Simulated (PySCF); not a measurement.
```yaml
atoms:
  - { symbol: F, position_ang: [-2.9756, -0.4146, 0.3618] }
  - { symbol: C, position_ang: [-2.1281, 0.6182, 0.2598] }
  - { symbol: F, position_ang: [-2.3419, 1.3972, 1.3374] }
  - { symbol: F, position_ang: [-2.5343, 1.3433, -0.7999] }
  - { symbol: C, position_ang: [-0.7210, 0.1615, 0.1451] }
  - { symbol: C, position_ang: [-0.2654, -1.1244, 0.1363] }
  - { symbol: C, position_ang: [1.1327, -1.2052, 0.0134] }
  - { symbol: C, position_ang: [1.7218, 0.0249, -0.0699] }
  - { symbol: S, position_ang: [3.4358, 0.3314, -0.2310] }
  - { symbol: S, position_ang: [0.5637, 1.3127, 0.0016] }
  - { symbol: H, position_ang: [-0.9132, -1.9783, 0.2157] }
  - { symbol: H, position_ang: [1.6839, -2.1261, -0.0134] }
  - { symbol: H, position_ang: [3.3372, 1.6597, -0.2531] }
```

Geometry: GFN2-xTB.

Method: PBE0/pcSseg-1, SCF density, gas phase, non-relativistic in PySCF.

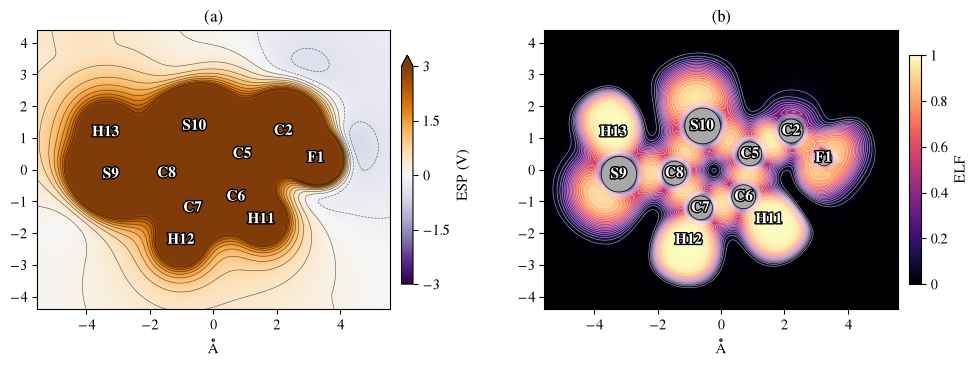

C5H3F3S2 (SMILES FC(F)(F)c1ccc(S)s1). (a) electrostatic potential; (b) ELF on the plane of atoms C2, C5 and S10. Grey discs cover the atomic cores in the ELF map.

Question: Describe what can be read from this map.

Answer: The section cuts through F, C, S and H sites. C–F (1.34 Å): the ELF peaks at about 0.85 between the atoms: a polar covalent bond. C–C (1.36 Å): the ELF peaks at about 0.95 between the atoms (localised, covalent bonding). C–S (1.73 Å): the ELF peaks at about 0.90 between the atoms; a covalent bond. C–H (1.07 Å): the ELF climbs to about 1 towards the hydrogen, as it does in any bond to H (a covalent bond by its length). C–C (1.41 Å): the ELF peaks at about 0.95 between the atoms, as expected for localised, covalent bonding. The ELF also peaks beside S9, F1 and S10, away from the bonds: lone-pair regions. Outside the dense part of the molecule the potential is most negative (−0.6 V) near F1.

Timing: the PBE0/pcSseg-1 NMR shielding run behind this (13 atoms in its input) took 63 s of wall time on one thread of Arm Neoverse N1, with a peak memory of 0.91 GiB. The host was shared, so the time is rough.
